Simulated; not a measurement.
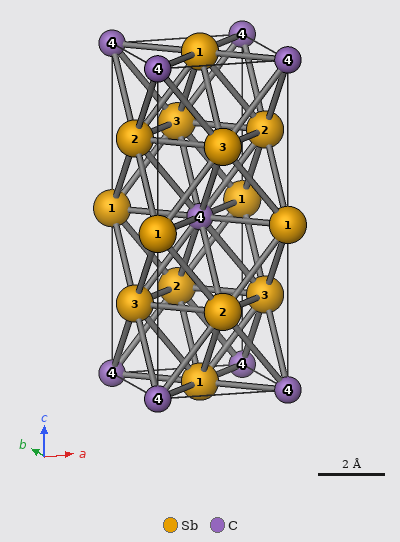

Figure 1. The structure as given in the input (ball-and-stick view of the cell 2 times as large as that of the calculation, set on its symmetry axes, seen slightly off an axis; atoms are numbered from 1 in the order of the input). Near neighbours in the crystal (not all of them lie inside the picture): Sb has 4 C at 2.97 to 3.32 Å and 8 Sb at 2.97 to 3.32 Å; C has 12 Sb at 2.97 to 3.32 Å.

**Single-point calculation, with input and output: Sb$_{3}$C**

System: Sb$_{3}$C (I4/mmm, 4 atoms in the cell).
Method: DFT, PBE, plane waves, PAW, no spin polarisation.

The structure was built on a prototype by a generator; it need not be a known phase. Figures and captions count atoms from 1; the log counts them from 0 in places.

The input
```yaml
crystal:
  lattice:
    - [-2.1014894966, 2.1014894966, 5.1301095331]
    - [2.1014894966, -2.1014894966, 5.1301095331]
    - [2.1014894966, 2.1014894966, -5.1301095331]
  atoms:
    - { symbol: Sb, position: [0.5, 0.5, 0.0] }
    - { symbol: Sb, position: [0.25, 0.75, 0.5] }
    - { symbol: Sb, position: [0.75, 0.25, 0.5] }
    - { symbol: C, position: [0.0, 0.0, 0.0] }
basis:
  ecutwfc: 420
kpoints:
  mp_grid: { grid: [20, 20, 20] }
hamiltonian:
  xc: pbe
scf:
  occupations: { method: gaussian, width: 0.1 }
  algorithm: density_mixing
output:
  forces: true
  eigenvalues: true
  stress: true
```

Machine: 1 thread of an x86-64 CPU, shared host.

Command:
```bash
dft run input.yaml --threads 1 --pin off --max-ram 2560MiB --backend cpu --events-out ev --progress --plain --runs-dir out
```

Log
```
Engine: dft, x86_64-unknown-linux-gnu
Pseudopotentials: kind: paw
Pseudopotential: Sb, paw, valence charge 15, recommended cutoff 420 eV (normal), Sb.paw
Pseudopotential: C, paw, valence charge 4, recommended cutoff 420 eV (normal), C.paw
Functional definition: PBE
  parameter kappa = 0.804
  parameter beta = 0.06672455060314922
  exchange = pbe_x(kappa = kappa, mu = beta*pi^2/3)
  correlation = pbe_c(beta = beta)
Crystal: 4 atoms, lattice volume = 90.624 Å³
Basis set: ecut = 420 eV, 1749 PW (Γ), exchange–correlation on 80×80×80 points (8 copies of the dense FFT grid, shifted against one another)
Bands: 30, of which v1, the nominal top of the filled ones, is band 25 counted from 1 (24 counted from 0)
Symmetry: 16 space group operations
Space group: I4/mmm (ITA 139), of the structure as read, at distance tolerance 4.5e-5 Å
k-points: 641 of 8000
Non-local potential: Sb, projectors of the file, l = 0: 2, l = 1: 2, l = 2: 2, l = 3: 2
Non-local potential: C, projectors of the file, l = 0: 2, l = 1: 2, l = 2: 1
PAW form: soft (Blöchl's): semilocal exchange-correlation on the pseudo side does not see the compensation charge
PAW one-centre angular grid: Sb, 590 points (default); XC on 64 Gauss nodes
PAW one-centre angular grid: C, 110 points (default); XC on 64 Gauss nodes
Initial density: superposition of atomic densities (neutral atoms: chi_scale 0, normalization atom), corrected by the library's trained network
Initial wavefunctions: pseudopotential atomic-orbital guess
Functional: x = pbe(κ = 0.804, μ = 0.2195149727645171), c = pbe(β = 0.06672455060314922)
SCF iter   1: F=—  HF=-19698.182880 eV  |F-HF|=—  |Δ(HF+E_count)|=         —  Δρ=1.75e-3  dr2=4.62e-3  ethr=1.77e-3  ⟨swp⟩=6.6  Hψ=83493  notcnv=0
preconditioner: auto → Kerker (q_TF=auto, 2.463 Å⁻¹)  [metal: Δε(μ)=0.001 eV  Ē_g=7.373 eV  σ=0.100 eV  W_gap=0.00  n_scr=32 (ndim 8)  ℏωp=17.0 eV  f_vac=0.000  D(μ)=2.58/eV (n_scr^D=14)]
SCF iter   2: F=—  HF=-19698.181460 eV  |F-HF|=—  |Δ(HF+E_count)|=   1.42e-3  Δρ=1.03e-3  dr2=1.30e-3  ethr=9.43e-6  ⟨swp⟩=2.0  Hψ=39784  notcnv=0
SCF iter   3: F=—  HF=-19698.181662 eV  |F-HF|=—  |Δ(HF+E_count)|=   2.02e-4  Δρ=3.39e-4  dr2=1.16e-4  ethr=2.66e-6  ⟨swp⟩=2.1  Hψ=34541  notcnv=0
SCF iter   4: F=—  HF=-19698.181702 eV  |F-HF|=—  |Δ(HF+E_count)|=   3.94e-5  Δρ=1.31e-4  dr2=9.13e-6  ethr=2.37e-7  ⟨swp⟩=2.0  Hψ=20617  notcnv=0
SCF iter   5: F=—  HF=-19698.181698 eV  |F-HF|=—  |Δ(HF+E_count)|=   3.65e-6  Δρ=1.57e-5  dr2=2.67e-7  ethr=1.86e-8  ⟨swp⟩=2.0  Hψ=34486  notcnv=0
SCF iter   6: F=-19698.181698 eV  HF=-19698.181698 eV  |F-HF|=2.20e-8  |Δ(HF+E_count)|=   6.04e-8  Δρ=6.07e-6  dr2=2.90e-8  ethr=2.04e-10  ⟨swp⟩=7.3  Hψ=73322  notcnv=0
SCF 1 converged in 6 iterations: F = -19698.181698 eV  dr2 = 2.90e-8
  greatest PAW one-centre occupation: 0.996 electrons in one spin orbital (limit 2), on the Sb atom at site 2 (counted from 0), in its partial waves of l = 2
```

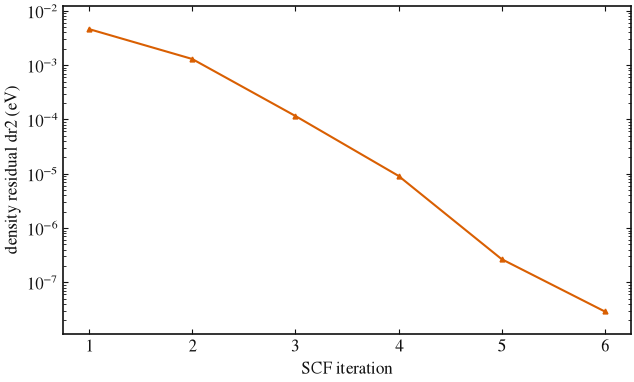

Figure 2. Convergence of the self-consistent field: density residual dr2 against the SCF iteration. The residual falls at every step.

```
SCF converged after 6 iterations
Free energy (F): -19698.181698 eV
Harris-Foulkes:  -19698.181698 eV  (|F-HF|=2.20e-8)
Internal energy: -19698.168760 eV  (E = F + TS)
E sigma→0 (E₀):  -19698.175229 eV
Entropy (-TS):   -0.012938 eV (-3.235 meV/atom)
Fermi energy:    10.948622 eV
--- Per-component energies (eV) ---
  E_band       = -447.621886
  E_kinetic    = 694.574930
  E_local      = -4567.642729  (includes V_loc(G=0)·N_el)
  E_nonlocal   = 1113.216084
  E_hartree    = 2069.384097
  E_xc         = -460.126147
  E_vxc        = -343.820253  (∫ρ·V_xc dr)
  E_paw        = -13820.773111  (= ΣΔE_a)
  E_vpaw       = -1482.727043  (= ΣTr[D̂ρ^β])
  E_aug_tail   = -0.000003  (compensation charges beyond the density's cutoff)
  E_ewald      = -4726.801881
  E_smearing   = -0.012938  (= −TS)
  E_closure    = -0.000000  (closes the sum)
  Σ components = -19698.181698   (vs F -19698.181698, Δ=0.00e0)
--- Forces (eV/Å), atoms counted from 1 ---
  atom   1  Sb     0.00000000     0.00000000    -0.00000000
  atom   2  Sb    -0.00000000     0.00000000     0.00000000
  atom   3  Sb     0.00000000     0.00000000    -0.00000000
  atom   4  C      0.00000000     0.00000000     0.00000000
  max |Σ_I F_I| component: 1.73e-17 eV/Å
--- Stress (GPa, compression-positive) ---
       -0.163992       0.000000      -0.000000
        0.000000      -0.163992      -0.000000
       -0.000000      -0.000000       0.215461
  P = ⅓ Tr σ = -0.0375 GPa (-0.375 kbar)
--- Band table (eV; the first three rows and the last of 641) ---
  k-point 0: bands = ["-18.6338", "-18.5325", "-18.5171", "-18.4818", "-18.4818", "-18.4608", "-18.4608", "-18.4421", "-18.4226", "-18.4017", "-18.3956", "-18.3900", "-18.3900", "-18.3588", "-18.2623", "-2.3665", "1.9005", "4.2548", "5.2336", "5.3531", "7.6179", "7.6179", "8.7736", "8.7736", "10.4567", "11.2867", "13.2186", "13.2186", "14.8274", "16.5623"]
  k-point 1: bands = ["-18.6296", "-18.5307", "-18.5151", "-18.4827", "-18.4800", "-18.4609", "-18.4607", "-18.4414", "-18.4222", "-18.4017", "-18.3978", "-18.3918", "-18.3894", "-18.3605", "-18.2670", "-2.3245", "1.9289", "4.1680", "4.9627", "5.3922", "7.4682", "7.9858", "8.6083", "8.9262", "10.6258", "11.4529", "12.8482", "13.2754", "14.8311", "16.1011"]
  k-point 2: bands = ["-18.6180", "-18.5246", "-18.5094", "-18.4852", "-18.4752", "-18.4613", "-18.4604", "-18.4395", "-18.4211", "-18.4034", "-18.4018", "-18.3967", "-18.3892", "-18.3654", "-18.2799", "-2.1987", "2.0123", "3.9416", "4.4122", "5.5045", "7.1165", "8.2212", "8.8256", "9.3479", "11.0256", "11.8209", "11.9518", "13.4559", "14.8339", "15.2000"]
  k-point 640: bands = ["-18.6332", "-18.5314", "-18.5295", "-18.5162", "-18.5162", "-18.4421", "-18.4300", "-18.4113", "-18.4113", "-18.4046", "-18.4046", "-18.4023", "-18.3753", "-18.3598", "-18.2623", "-1.5142", "-0.3268", "4.0112", "5.1156", "6.7798", "6.7798", "10.3565", "10.3565", "10.4528", "10.6255", "11.5806", "12.4837", "14.1224", "14.1224", "14.3198"]
```

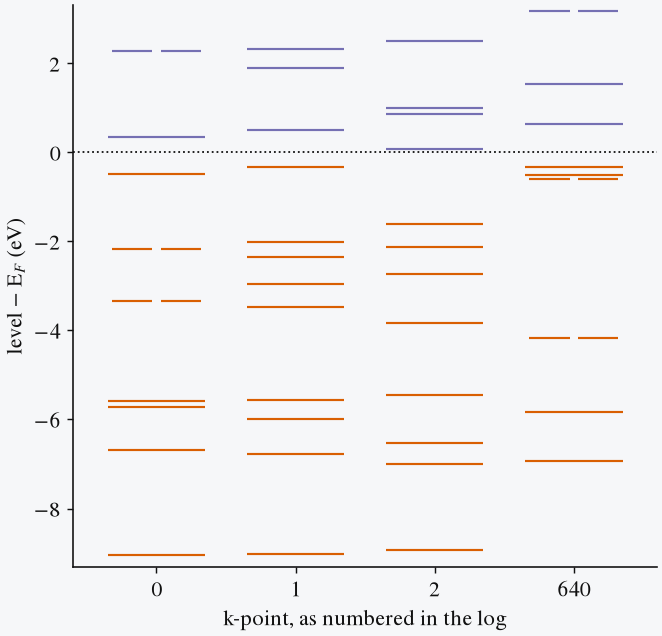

Figure 3. Kohn–Sham levels near the Fermi level (dotted) at the few k-points that the log prints; levels within 0.02 eV of each other stand side by side. The system is metallic on the full mesh.

Summary

- outcome: converged
- space group (tolerance 0.01 Å): I4/mmm (139)
- electrons treated: 49
- free energy: −19698.1817 eV
- Fermi energy: 10.949 eV
- gap on the k-point mesh: none (metallic)
- pressure: −0.04 GPa
- largest force (length of the vector): under 0.001 eV/Å
- wall time: 2.5 min
- peak memory: 1.3 GiB

Remarks

Settings chosen away from the usual ones: scf.algorithm set to density_mixing; kpoints.mp_grid.grid set to [20, 20, 20] (from [16, 16, 16]).
